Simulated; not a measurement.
# Electron bands of 2H-WS₂ bilayer, 3R (AB)

2H-WS₂ bilayer, 3R (AB); a = 3.019 Å in the plane. The plot shows bands computed with RPBE (a plane-wave cutoff of 420 eV and 18 × 18 × 1 k-points). Zero is the top of the valence band.

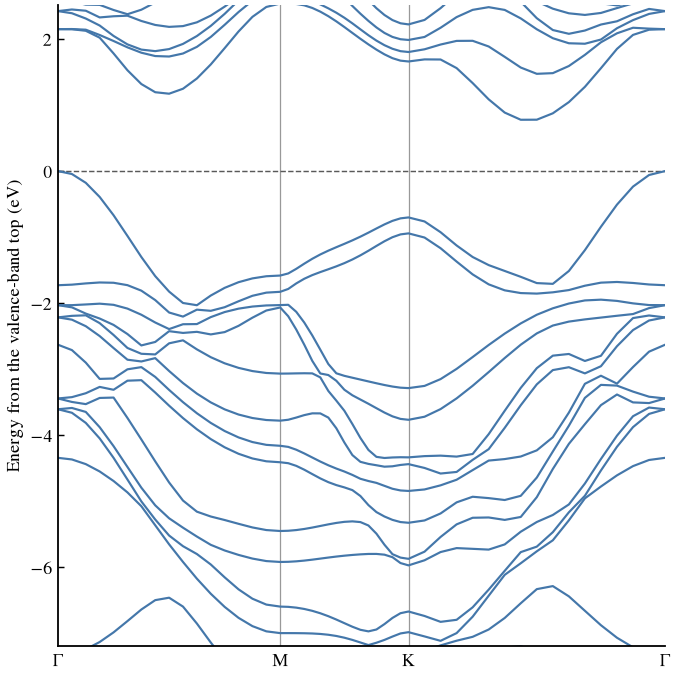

Along this path the valence-band top lies at Γ and the conduction-band bottom between K and Γ (about 44 % of the way from K). That makes an indirect gap of 0.78 eV. Vertical transitions start at 2.15 eV, at Γ. Spin–orbit coupling is left out.

| point | highest filled (eV) | lowest empty (eV) | difference (eV) |
| --- | --- | --- | --- |
| Γ | 0.00 | 2.15 | 2.15 |
| M | −1.58 | 2.54 | 4.12 |
| K | −0.70 | 1.66 | 2.36 |

Some of these levels lie outside the frame of the plot.

Measured cost: 64 s on 4 threads of AMD EPYC 7571, shared host (SCF, bands and DOS, RPBE-D3(BJ), WS2, 6 atoms, k-mesh 18×18×1, cutoff 420 eV).
